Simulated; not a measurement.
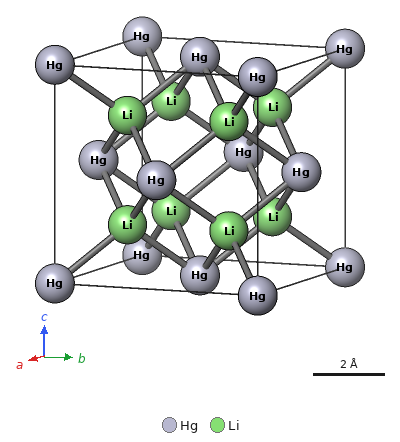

Fig. 1: The structure as given in the input (ball-and-stick view of the cell 4 times as large as that of the calculation, set on its symmetry axes, seen slightly off an axis). An atom can appear more than once, as a periodic image.

**Run report: Li2Hg, single-point calculation**

Li2Hg (3 atoms in the cell), set up with DFT, LDA, all-electron LAPW.

## Input
```yaml
crystal:
  lattice:
    - [0.0, 3.1120996418, 3.1120996418]
    - [3.1120996418, 0.0, 3.1120996418]
    - [3.1120996418, 3.1120996418, 0.0]
  atoms:
    - { symbol: Hg, position: [0.0, 0.0, 0.0] }
    - { symbol: Li, position: [0.25, 0.25, 0.25] }
    - { symbol: Li, position: [0.75, 0.75, 0.75] }
kpoints:
  mp_grid: { grid: [10, 10, 10] }
  band_path:
    path:
      - [0.0, 0.0, 0.0]
      - [0.5, 0.0, 0.5]
      - [0.625, 0.25, 0.625]
      - [0.375, 0.375, 0.75]
      - [0.0, 0.0, 0.0]
      - [0.5, 0.5, 0.5]
      - [0.5, 0.25, 0.75]
      - [0.5, 0.0, 0.5]
    npoints: 14
scf:
  occupations: { method: fermi_dirac, width: 0.05 }
  max_iter: 60
hamiltonian:
  xc: lda
  pseudopotentials: { kind: all_electron, lapw: { basis_error: 0.0005 } }
output:
  forces: true
  stress: true
  eigenvalues: true
  populations: true
ENCUT: 0.3
```

Run as:
```bash
dft run input.yaml --threads 1 --pin off --max-ram 3072MiB --backend cpu --events-out ev --progress --plain --runs-dir out
```

## Output
```
Error: YAML parse error: error: line 34 column 1: unknown field `ENCUT`, expected one of crystal, accuracy, basis, kpoints, hamiltonian, magnetization, projection, total_charge, correlation, batch, efield, external_charges, scf, relax, neb, saddle, md, ramp, phonons, dielectric, real_time, elastic, magnetic_configurations, gw, evaluate, workflow, output, checkpoint, execution
  --> <input>:34:1
   |
32 |   eigenvalues: true
33 |   populations: true
34 | ENCUT: 0.3
   | ^ unknown field `ENCUT`, expected one of crystal, accuracy, basis, kpoints, hamiltonian, magnetization, projection, total_charge, correlation, batch, efield, external_charges, scf, relax, neb, saddle, md, ramp, phonons, dielectric, real_time, elastic, magnetic_configurations, gw, evaluate, workflow, output, checkpoint, execution
```

## Outcome

| quantity | value |
| --- | --- |
| outcome | refused by the program |
| space group (tolerance 0.01 Å) | Fm-3m (225) |
| hardware | 1 thread of Arm Neoverse V1, 24 GiB of memory available, shared host |

## Diagnosis

A setting was made wrong on purpose: a keyword of another program (`ENCUT`). The program refused the input: “YAML parse error: error: line 34 column 1: unknown field `ENCUT`, expected one of crystal, accuracy, basis, kpoints, hamiltonian, magnetization, projection, total_charge, correlation, batch, efield, external_charges, scf, relax, neb, saddle, md, ramp, phonons, dielectric, real_time, elastic, magnetic_configurations, …”

Timing: the run behind this (3 atoms in its input) lasted 0.02 s of wall time on one thread of Arm Neoverse V1. The machine was shared with other jobs. The program was a development build.
